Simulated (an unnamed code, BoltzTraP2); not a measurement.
## AsN (invented, wurtzite type): band edges, effective masses and transport

Wanted: the gap, valleys, effective masses and constant-relaxation-time transport of AsN (invented, wurtzite type).

Main program and level: unnamed code; DFT PBEsol, scalar-relativistic, plane waves, PAW.

## 1. Set-up

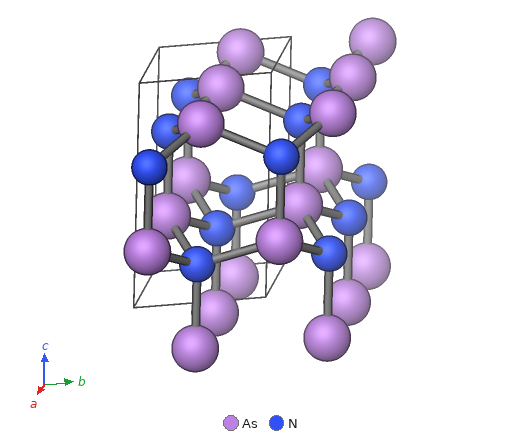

The cell as given, slightly off an axis (arsenic purple, nitrogen blue). 3×2×1 cells are drawn. Some periodic images of atoms are drawn too.

## 2. A first look on a coarse mesh

A cheap first run: it tells metal from semiconductor and sets the mesh and the occupations of what follows.

File input.yaml:

```yaml
crystal:
  lattice:
    - [3.151678, 0.0, 0.0]
    - [-1.575839, 2.729433, 0.0]
    - [0.0, 0.0, 5.14669]
  atoms:
    - { symbol: As, position: [0.333333, 0.666667, 0.0] }
    - { symbol: As, position: [0.666667, 0.333333, 0.5] }
    - { symbol: "N", position: [0.333333, 0.666667, 0.375] }
    - { symbol: "N", position: [0.666667, 0.333333, 0.875] }
kpoints:
  mp_grid: { grid: [6, 6, 4] }
hamiltonian:
  xc: pbesol
scf:
  occupations: { method: gaussian, width: 0.1 }
output:
  forces: true
  stress: true
  eigenvalues: true
```

Command:

```bash
$ dft run input.yaml --threads 2 --pin off --max-ram 5120MiB --backend cpu --events-out ev --progress --plain --runs-dir out
```

Numbers of over 12 decimals in the logs are rounded to 6 here.

The program printed:

```text
Warning: the atoms were moved onto the symmetric positions of the space group found under crystal.symmetry.tolerance 1.0e-5 (fractional; no operation is sought that the atoms, as they stand in a round, miss by more than twice it, and no atom is moved by as much as it), and the run uses the moved positions. Before a round's move an operation carried an atom to 3.15e-6 Å from where it should land, the largest such dist [...]
Engine: dft, aarch64-unknown-linux-gnu
Pseudopotentials: kind: paw
Pseudopotential: As, paw, valence charge 15, recommended cutoff 420 eV (normal), As.paw
Pseudopotential: N, paw, valence charge 5, recommended cutoff 420 eV (normal), N.paw
Functional definition: PBEsol
  exchange = pbesol_x
  correlation = pbesol_c
Crystal: 4 atoms, lattice volume = 44.273 Å³
Basis set: ecut = 420 eV, 869 PW (Γ), exchange–correlation on 48×48×72 points (8 copies of the dense FFT grid, shifted against one another)
Bands: 24, of which v1, the nominal top of the filled ones, is band 20 counted from 1 (19 counted from 0)
Symmetry: 12 space group operations
Space group: P63mc (ITA 186), of the structure as read, at distance tolerance 3.5e-5 Å
k-points: 21 of 144 (time reversal used)
Non-local potential: As, projectors of the file, l = 0: 2, l = 1: 2, l = 2: 3, l = 3: 1
Non-local potential: N, projectors of the file, l = 0: 2, l = 1: 2, l = 2: 1
PAW form: soft (Blöchl's): semilocal exchange-correlation on the pseudo side does not see the compensation charge
PAW frozen core: As, regenerated for the run's functional, and the local potential with it (the file was generated under x = pbe(κ = 0.804, μ = 0.219515), c = pbe(β = 0.066725))
PAW frozen core: N, regenerated for the run's functional, and the local potential with it (the file was generated under x = pbe(κ = 0.804, μ = 0.219515), c = pbe(β = 0.066725))
PAW one-centre angular grid: As, 590 points (default); XC on 64 Gauss nodes
PAW one-centre angular grid: N, 110 points (default); XC on 64 Gauss nodes
Initial density: superposition of atomic densities (neutral atoms: chi_scale 0, normalization atom), corrected by the library's trained network
Initial wavefunctions: pseudopotential atomic-orbital guess
Functional: x = pbesol(κ = 0.804, μ = 0.123457), c = pbesol(β = 0.046)
SCF iter   1: F=—  HF=-10376.690490 eV  |F-HF|=—  |Δ(HF+E_count)|=         —  Δρ=1.40e-2  dr2=1.08e-1  ethr=1.77e-3  ⟨swp⟩=5.0  Hψ=2099  notcnv=0
preconditioner: auto → Kerker (q_TF=auto, 2.683 Å⁻¹)  [metal: Δε(μ)=0.111 eV  Ē_g=11.980 eV  σ=0.100 eV  W_gap=0.46  n_scr=22 (ndim 8)  ℏωp=25.0 eV  f_vac=0.000  D(μ)=1.82/eV (n_scr^D=22)]
SCF iter   2: F=—  HF=-10376.668034 eV  |F-HF|=—  |Δ(HF+E_count)|=   2.25e-2  Δρ=5.99e-3  dr2=1.54e-2  ethr=2.70e-4  ⟨swp⟩=2.0  Hψ=738  notcnv=0  defer=1
SCF iter   3: F=—  HF=-10376.666179 eV  |F-HF|=—  |Δ(HF+E_count)|=   1.85e-3  Δρ=3.07e-3  dr2=4.55e-3  ethr=3.84e-5  ⟨swp⟩=1.0  Hψ=503  notcnv=0  defer=1
SCF iter   4: F=—  HF=-10376.665732 eV  |F-HF|=—  |Δ(HF+E_count)|=   4.47e-4  Δρ=7.29e-4  dr2=3.09e-4  ethr=1.14e-5  ⟨swp⟩=2.1  Hψ=923  notcnv=0  defer=1
SCF iter   5: F=—  HF=-10376.665555 eV  |F-HF|=—  |Δ(HF+E_count)|=   1.77e-4  Δρ=4.33e-4  dr2=6.35e-5  ethr=7.72e-7  ⟨swp⟩=2.0  Hψ=922  notcnv=0  defer=1
SCF iter   6: F=—  HF=-10376.665553 eV  |F-HF|=—  |Δ(HF+E_count)|=   1.91e-6  Δρ=5.18e-5  dr2=7.64e-7  ethr=1.59e-7  ⟨swp⟩=2.1  Hψ=631  notcnv=0  defer=1
SCF iter   7: F=-10376.665553 eV  HF=-10376.665553 eV  |F-HF|=3.37e-8  |Δ(HF+E_count)|=   4.47e-8  Δρ=1.36e-5  dr2=8.53e-8  ethr=2.50e-10  ⟨swp⟩=5.1  Hψ=2229  notcnv=0
SCF 1 converged in 7 iterations: F = -10376.665553 eV  dr2 = 8.53e-8
  greatest PAW one-centre occupation: 1.000 electrons in one spin orbital (limit 2), on the As atom at site 0 (counted from 0), in its partial waves of l = 2
SCF converged after 7 iterations
Free energy (F): -10376.665553 eV
Harris-Foulkes:  -10376.665553 eV  (|F-HF|=3.37e-8)
Internal energy: -10376.656153 eV  (E = F + TS)
E sigma→0 (E₀):  -10376.660853 eV
Entropy (-TS):   -0.009401 eV (-2.350 meV/atom)
Fermi energy:    15.909853 eV
--- Per-component energies (eV) ---
  E_band       = -314.188126
  E_kinetic    = 481.154225
  E_local      = -3178.028634  (includes V_loc(G=0)·N_el)
  E_nonlocal   = -1238.344411
  E_hartree    = 1757.654414
  E_xc         = -283.368598
  E_vxc        = -319.374572  (∫ρ·V_xc dr)
  E_paw        = -3829.923396  (= ΣΔE_a)
  E_vpaw       = 425.096102  (= ΣTr[D̂ρ^β])
  E_aug_tail   = 0.000171  (compensation charges beyond the density's cutoff)
  E_ewald      = -4087.788979
  E_core_change = 1.989055  (= ΣΔE_core)
  E_smearing   = -0.009401  (= −TS)
  E_closure    = 0.000000  (closes the sum)
  Σ components = -10376.665553   (vs F -10376.665553, Δ=0.00e0)
--- Forces (eV/Å), atoms counted from 1 ---
  atom   1  As    -0.00000000     0.00000000     0.74790418
  atom   2  As     0.00000000    -0.00000000     0.74790418
  atom   3  N      0.00000000     0.00000000    -0.74795763
  atom   4  N     -0.00000000    -0.00000000    -0.74795763
  max |Σ_I F_I| component: 1.07e-4 eV/Å
--- Stress (GPa, compression-positive) ---
       63.338650       0.000000      -0.000000
       -0.000000      63.338650      -0.000000
       -0.000000       0.000000      52.612071
  P = ⅓ Tr σ = 59.7631 GPa (597.631 kbar)
--- Band table (eV; the first three rows and the last of 21) ---
  k-point 0: bands = [... 16 lower, 10.6708, 10.6708, 11.4366, 12.5636, 17.5534, 17.5534, 18.1678, 19.8065]
  k-point 1: bands = [... 16 lower, 10.4406, 10.4406, 12.8209, 13.0471, 17.6000, 17.8014, 17.8014, 19.3531]
  k-point 2: bands = [... 16 lower, 9.9354, 9.9354, 13.3877, 13.3877, 18.0596, 18.0596, 18.4844, 18.4844]
  k-point 20: bands = [... 16 lower, 8.8124, 8.8124, 14.7761, 14.7761, 17.7386, 17.7386, 18.8697, 18.8697]
```

It took 1.6 s on 2 threads of Arm Neoverse V1, shared host; peak memory 0.3 GiB; 3 s of CPU time.

This step gave:

| Quantity | Value |
| --- | --- |
| free energy | -10376.6656 eV |
| energy at zero smearing | -10376.6609 eV |
| smearing term TS | 0.009401 eV |
| pressure | 59.76 GPa |
| energy per atom | -2594.1652 eV |
| volume per atom | 11.07 Å³ |
| gap on the ground-state mesh | 0 eV |

Force by atom:

```csv
atom,x (eV/Å),y (eV/Å),z (eV/Å),size
As1,0.000,0.000,0.748,0.748
As2,0.000,0.000,0.748,0.748
N3,0.000,0.000,-0.748,0.748
N4,0.000,0.000,-0.748,0.748
```

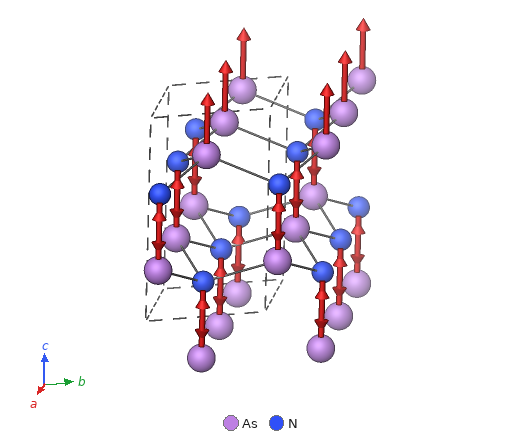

Force as arrows, the longest 0.748 eV/Å. 3×2×1 cells are drawn. Some periodic images of atoms are drawn too.

The cell starts compressed (59.8 GPa), and the mesh shows no gap.

## 3. Rough relaxation

The start is far from rest, so a rough relaxation on the coarse mesh comes first.

input.yaml: that of step 2 with these lines changed.

```diff
@@ -11,3 +11,3 @@
 kpoints:
-  mp_grid: { grid: [6, 6, 4] }
+  mp_grid: { grid: [9, 9, 4] }
 hamiltonian:
@@ -20 +20,6 @@
   eigenvalues: true
+relax:
+  adjacent_minimum: "off"
+  f_tol: 0.05
+  max_steps: 80
+  cell: { stress_tol: 0.5 }
```

The program printed:

```text
[...]
Crystal: 4 atoms, lattice volume = 44.273 Å³
Basis set: ecut = 420 eV, 869 PW (Γ), exchange–correlation on 48×48×72 points (8 copies of the dense FFT grid, shifted against one another)
Bands: 24, of which v1, the nominal top of the filled ones, is band 20 counted from 1 (19 counted from 0)
Symmetry: 12 space group operations
[...]
k-points: 36 of 324 (time reversal used)
[...]
SCF iter   1: F=—  HF=-10376.808585 eV  |F-HF|=—  |Δ(HF+E_count)|=         —  Δρ=1.58e-2  dr2=1.44e-1  ethr=1.77e-3  ⟨swp⟩=5.1  Hψ=3630  notcnv=0
[...]
SCF iter   7: F=-10376.773223 eV  HF=-10376.773223 eV  |F-HF|=8.17e-9  |Δ(HF+E_count)|=   9.91e-8  Δρ=5.24e-6  dr2=9.39e-9  ethr=2.50e-10  ⟨swp⟩=4.2  Hψ=3178  notcnv=0
SCF 1 converged in 7 iterations: F = -10376.773223 eV  dr2 = 9.39e-9
[...]
relax step   1: F+E_penalty+E_count = -10376.77322298 eV  Δ(F+E_penalty+E_count) = +0.000e0 eV  max|allowed force component| = 9.151e-1 eV/Å  Δτ_max = 0.0000 Å  P = +57.797 GPa  Ω = 44.273 Å³  (7 SCF iters, dr2 threshold 1.00e-7 eV, accepted)
Crystal: 4 atoms, lattice volume = 50.325 Å³
Basis set: ecut = 420 eV, 991 PW (Γ), exchange–correlation on 48×48×72 points (8 copies of the dense FFT grid, shifted against one another)
[...]
iter 1 solved again at ethr=4.23e-4 eV; its pass at ethr=3.10e-3 eV (dr2=1.69e-1 eV) is discarded
[...]
SCF iter   7: F=-10378.365854 eV  HF=-10378.365854 eV  |F-HF|=1.88e-8  |Δ(HF+E_count)|=   6.04e-7  Δρ=6.93e-6  dr2=3.00e-8  ethr=1.00e-9  ⟨swp⟩=6.1  Hψ=3947  notcnv=0
SCF 2 converged in 7 iterations: F = -10378.365854 eV  dr2 = 3.00e-8
[...]
relax step   2: F+E_penalty+E_count = -10378.36585373 eV  Δ(F+E_penalty+E_count) = -1.593e0 eV  max|allowed force component| = 4.456e-1 eV/Å  Δτ_max = 0.0134 Å  P = +27.481 GPa  Ω = 50.325 Å³  energy of the carried Pulay correction = -1.535e-2 eV  (7 SCF iters, dr2 threshold 4.00e-7 eV, accepted)
Crystal: 4 atoms, lattice volume = 56.982 Å³
Basis set: ecut = 420 eV, 1099 PW (Γ), exchange–correlation on 48×48×72 points (8 copies of the dense FFT grid, shifted against one another)
[...]
SCF iter   7: F=-10379.005344 eV  HF=-10379.005344 eV  |F-HF|=1.64e-8  |Δ(HF+E_count)|=   1.57e-7  Δρ=6.65e-6  dr2=2.45e-8  ethr=1.00e-9  ⟨swp⟩=5.4  Hψ=3818  notcnv=0
SCF 3 converged in 7 iterations: F = -10379.005344 eV  dr2 = 2.45e-8
relax step   3: F+E_penalty+E_count = -10379.00534433 eV  Δ(F+E_penalty+E_count) = -6.395e-1 eV  max|allowed force component| = 1.806e-1 eV/Å  Δτ_max = 0.0130 Å  P = +5.003 GPa  Ω = 56.982 Å³  energy of the carried Pulay correction = -3.013e-2 eV  (7 SCF iters, dr2 threshold 4.00e-7 eV, accepted)
[... from here on, the SCF cycles and remarks between the steps are left out ...]
relax step   4: F+E_penalty+E_count = -10379.04260497 eV  Δ(F+E_penalty+E_count) = -3.726e-2 eV  max|allowed force component| = 1.317e-1 eV/Å  Δτ_max = 0.0018 Å  P = +0.602 GPa  Ω = 58.814 Å³  energy of the carried Pulay correction = -3.386e-2 eV  (6 SCF iters, dr2 threshold 4.00e-7 eV, accepted)
relax step   5: F+E_penalty+E_count = -10379.08834192 eV  Δ(F+E_penalty+E_count) = -4.574e-2 eV  max|allowed force component| = 1.029e-1 eV/Å  Δτ_max = 0.0168 Å  P = -2.148 GPa  Ω = 60.165 Å³  energy of the carried Pulay correction = -3.654e-2 eV  (7 SCF iters, dr2 threshold 4.00e-7 eV, accepted)
relax step   6: F+E_penalty+E_count = -10379.19868735 eV  Δ(F+E_penalty+E_count) = -1.103e-1 eV  max|allowed force component| = 2.545e-1 eV/Å  Δτ_max = 0.0351 Å  P = -5.001 GPa  Ω = 60.691 Å³  energy of the carried Pulay correction = -3.756e-2 eV  (7 SCF iters, dr2 threshold 4.00e-7 eV, accepted)
relax step   7: F+E_penalty+E_count = -10379.34462350 eV  Δ(F+E_penalty+E_count) = -1.459e-1 eV  max|allowed force component| = 3.160e-1 eV/Å  Δτ_max = 0.0303 Å  P = -4.736 GPa  Ω = 59.415 Å³  energy of the carried Pulay correction = -3.506e-2 eV  (7 SCF iters, dr2 threshold 4.00e-7 eV, accepted)
relax step   8: F+E_penalty+E_count = -10379.45198309 eV  Δ(F+E_penalty+E_count) = -1.074e-1 eV  max|allowed force component| = 1.013e-1 eV/Å  Δτ_max = 0.0153 Å  P = +0.458 GPa  Ω = 56.699 Å³  energy of the carried Pulay correction = -2.954e-2 eV  (7 SCF iters, dr2 threshold 4.00e-7 eV, accepted)
relax step   9: F+E_penalty+E_count = -10379.45737969 eV  Δ(F+E_penalty+E_count) = -5.397e-3 eV  max|allowed force component| = 3.901e-2 eV/Å  Δτ_max = 0.0007 Å  P = -0.314 GPa  Ω = 56.913 Å³  energy of the carried Pulay correction = -2.998e-2 eV  (5 SCF iters, dr2 threshold 4.00e-7 eV, accepted)
relax step  10: F+E_penalty+E_count = -10379.71817506 eV  Δ(F+E_penalty+E_count) = -2.608e-1 eV  max|allowed force component| = 4.852e-2 eV/Å  Δτ_max = 0.0000 Å  P = +4.355 GPa  Ω = 56.913 Å³  stress off target by 6.24e0 GPa  SCF on the basis re-selected at this cell (its energy is not comparable with the rows above)  (7 SCF iters)
relax step  11: F+E_penalty+E_count = -10379.76337187 eV  Δ(F+E_penalty+E_count) = -4.520e-2 eV  max|allowed force component| = 3.368e-3 eV/Å  Δτ_max = 0.0087 Å  P = +1.122 GPa  Ω = 58.710 Å³  energy of the carried Pulay correction = -4.227e-3 eV  (6 SCF iters, dr2 threshold 4.00e-7 eV, accepted)
relax step  12: F+E_penalty+E_count = -10379.76589920 eV  Δ(F+E_penalty+E_count) = -2.527e-3 eV  max|allowed force component| = 1.639e-2 eV/Å  Δτ_max = 0.0003 Å  P = +0.059 GPa  Ω = 59.352 Å³  energy of the carried Pulay correction = -5.973e-3 eV  (5 SCF iters, dr2 threshold 4.00e-7 eV, accepted)
Basis set: ecut = 420 eV, 1143 PW (Γ), exchange–correlation on 54×54×64 points (8 copies of the dense FFT grid, shifted against one another)
[...]
SCF iter   5: F=-10379.772857 eV  HF=-10379.772857 eV  |F-HF|=1.06e-9  |Δ(HF+E_count)|=   8.70e-9  Δρ=1.19e-6  dr2=1.45e-9  ethr=1.00e-11  ⟨swp⟩=4.0  Hψ=3030  notcnv=0
SCF 13 converged in 5 iterations: F = -10379.772857 eV  dr2 = 1.45e-9
relax step  13: F+E_penalty+E_count = -10379.77285655 eV  Δ(F+E_penalty+E_count) = -6.957e-3 eV  max|allowed force component| = 1.734e-2 eV/Å  Δτ_max = 0.0000 Å  P = +0.084 GPa  Ω = 59.352 Å³  stress off target by 1.28e-1 GPa  SCF on the basis re-selected at this cell (its energy is not comparable with the rows above)  (5 SCF iters)
[...]
SCF converged after 5 iterations
Free energy (F): -10379.772857 eV
[...]
Internal energy: -10379.772841 eV  (E = F + TS)
E sigma→0 (E₀):  -10379.772849 eV
Entropy (-TS):   -0.000016 eV (-0.004 meV/atom)
Fermi energy:    10.222951 eV
[...]
--- Forces (eV/Å), atoms counted from 1 ---
  atom   1  As    -0.00000000    -0.00000000     0.01733524
  atom   2  As     0.00000000     0.00000000     0.01733524
  atom   3  N      0.00000000    -0.00000000    -0.01733832
  atom   4  N      0.00000000     0.00000000    -0.01733832
  max |Σ_I F_I| component: 6.16e-6 eV/Å
--- Stress (GPa, compression-positive) ---
        0.062790       0.000000      -0.000000
        0.000000       0.062790       0.000000
       -0.000000       0.000000       0.127911
  P = ⅓ Tr σ = 0.0845 GPa (0.845 kbar)
--- Band table (eV; the first three rows and the last of 36) ---
  k-point 0: bands = [... 16 lower, 4.6888, 6.1412, 7.1143, 7.1143, 10.6232, 10.6232, 13.5103, 13.5103]
  k-point 1: bands = [... 16 lower, 5.6223, 6.6638, 6.6638, 7.5172, 10.8828, 10.8828, 12.8652, 12.8652]
  k-point 2: bands = [... 16 lower, 5.7315, 5.7315, 7.6183, 7.6183, 11.7103, 11.7103, 11.7103, 11.7103]
  k-point 35: bands = [... 16 lower, 6.4122, 6.4122, 9.6230, 9.6230, 11.7088, 11.7088, 13.4509, 13.4509]
--- Relaxed structure (11 steps of the walk, 11 accepted, 2 SCFs on fresh bases) ---
  F+E_penalty+E_count = -10379.77285655 eV   max|allowed force component| = 1.734e-2 eV/Å   (the final SCF, on the basis selected at the relaxed cell)
  cell:  # Å, volume = 59.3516 Å³
    - [3.814309, 0, 0]
    - [-1.907155, 3.303289, 0]
    - [0, 0, 4.710534]
  atoms:
    - { symbol: As, position: [0.333333, 0.666667, -0.012291] }
    - { symbol: As, position: [0.666667, 0.333333, 0.487709] }
    - { symbol: N, position: [0.333333, 0.666667, 0.387291] }
    - { symbol: N, position: [0.666667, 0.333333, 0.887291] }
```

The job ended after 36 s (2 threads; peak memory 0.37 GiB).

Step by step:

```csv
step,energy less that of the first step (eV),largest force component (eV/Å),pressure (GPa),volume (Å³)
1,0.0000,0.9151,57.80,44.27
2,-1.5926,0.4456,27.48,50.32
3,-2.2321,0.1806,5.00,56.98
4,-2.2694,0.1317,0.60,58.81
5,-2.3151,0.1029,-2.15,60.16
6,-2.4255,0.2545,-5.00,60.69
7,-2.5714,0.3160,-4.74,59.41
8,-2.6788,0.1013,0.46,56.70
9,-2.6842,0.0390,-0.31,56.91
10*,-2.9450,0.0485,4.35,56.91
11,-2.9901,0.0034,1.12,58.71
12,-2.9927,0.0164,0.06,59.35
13*,-2.9996,0.0173,0.08,59.35
```

Relaxation steps marked * repeat the geometry before them on a plane-wave basis chosen anew for their cell, so energy and pressure can jump there.

The run keeps the 12 symmetry operations that it works with, so distortions that break them were not tested.

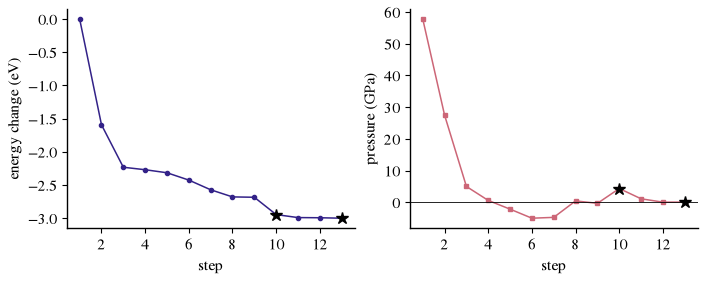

Energy and pressure along the relaxation. Stars mark steps on a basis chosen anew.

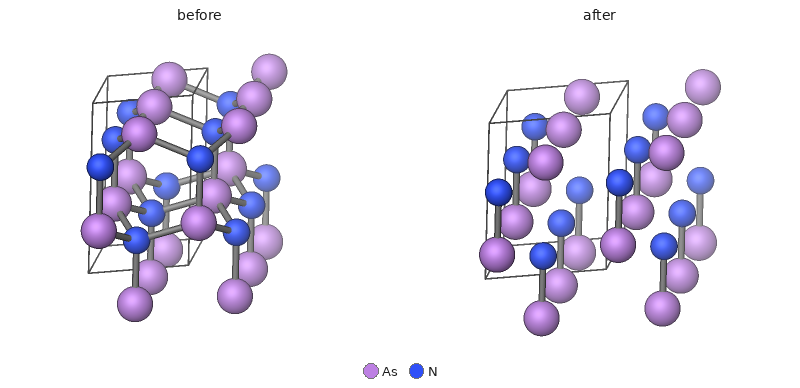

The structure before and after the relaxation, drawn at the same scale. Bonds to atoms that aren't drawn are left out.

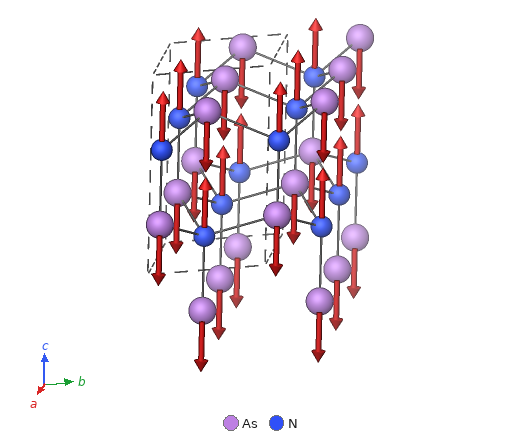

Displacements in the relaxation, exaggerated, measured against the changing cell; the longest in the cell stands for 0.06 Å. 3×2×1 cells are drawn. Some periodic images of atoms are drawn too.

```csv
cell as run,before,after,change
a (Å),3.152,3.814,+21.0 %
b (Å),3.152,3.814,+21.0 %
c (Å),5.147,4.711,-8.5 %
volume (Å³/atom),11.07,14.84,+34.1 %
```

The atoms that moved most (Å, as changes of fractional coordinates times the final cell):

```csv
atom,dx,dy,dz,length
N3,0.000,0.000,0.058,0.058
As2,0.000,0.000,-0.058,0.058
As1,0.000,0.000,-0.058,0.058
N4,0.000,0.000,0.058,0.058
```

The relaxed structure:

```xyz
4
Lattice="3.8143 0.0000 0.0000 -1.9072 3.3033 0.0000 0.0000 0.0000 4.7105" Properties=species:S:1:pos:R:3 pbc="T T T"
As    0.0000    2.2022   -0.0579
As    1.9072    1.1011    2.2974
N     0.0000    2.2022    1.8243
N     1.9072    1.1011    4.1796
```

A gap read on the k-mesh alone can miss the band edges.

This step gave:

- free energy: -10379.7729 eV
- pressure: 0.08450 GPa
- energy per atom: -2594.9432 eV
- volume per atom: 14.84 Å³
- VBM k: 0.2222, 0.3333, 0
- CBM k: 0.1111, 0.1111, 0
- gap on the ground-state mesh: 0.4573 eV
- direct gap on the ground-state mesh: 1.587 eV

The relaxation ends with a largest force component of 0.017 eV/Å and a pressure of 0.08 GPa.

(Part 1 of 3 ends here.)

[Launcher and loader lines and one remark on files are left out of these logs.]

[Logs are printed without paths, hosts, clocks, repeated set-up lines and the standing remarks that a program may print on its own settings, such as how far it seeks lower states.]

[Hosts, paths, dates, database ids (printed as entryN), source tags and the programs' standing remarks are cut or masked in the printed files.]
